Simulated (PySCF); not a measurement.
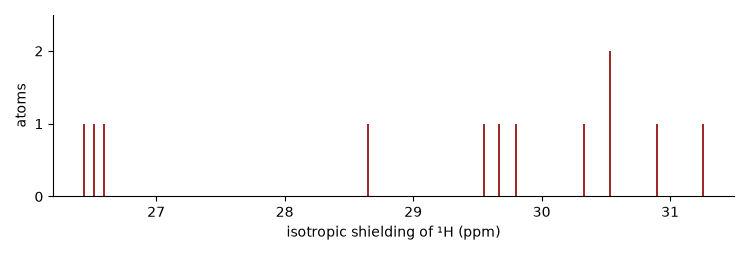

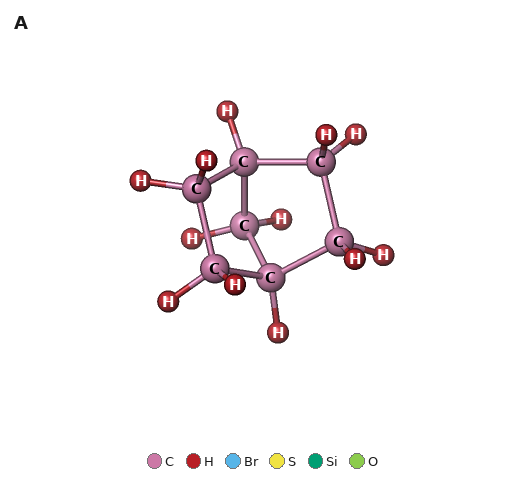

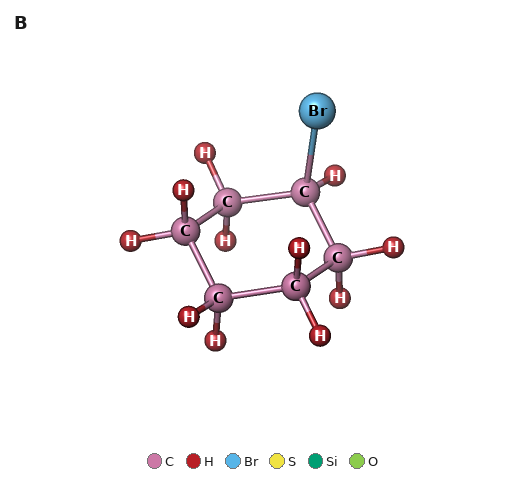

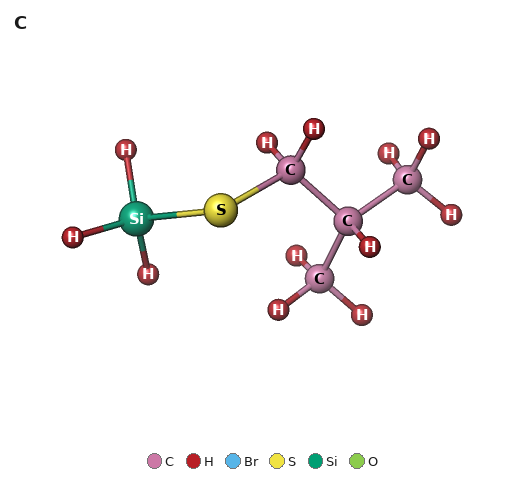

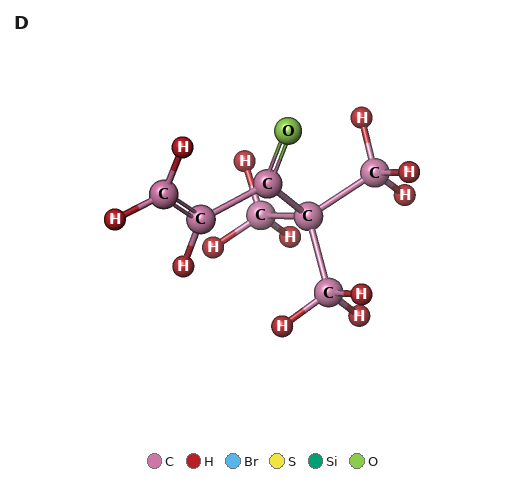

The sticks are computed shieldings of one of the molecules, for one fixed geometry (PBE0-D3(BJ)/def2-SVP) with near-equal lines merged to their mean. Low shielding means a high chemical shift. Method: GIAO PBE0/def2-TZVP NMR shielding, non-relativistic, gas phase (PySCF 2.14.0).

Which molecule gives this pattern?

C, `CC(C)CS[SiH3]`. Its 12 H atoms give lines at 26.44, 26.52, 26.60, 28.65, 29.55, 29.67, 29.80, 30.33, 30.53 (2 atoms), 30.90, 31.25 ppm.

Cost: 4 timed runs behind this (PBE0/def2-TZVP NMR shielding; inputs of 18 to 20 atoms) needed 45 to 73 s of wall time each, on one thread (processor not recorded).
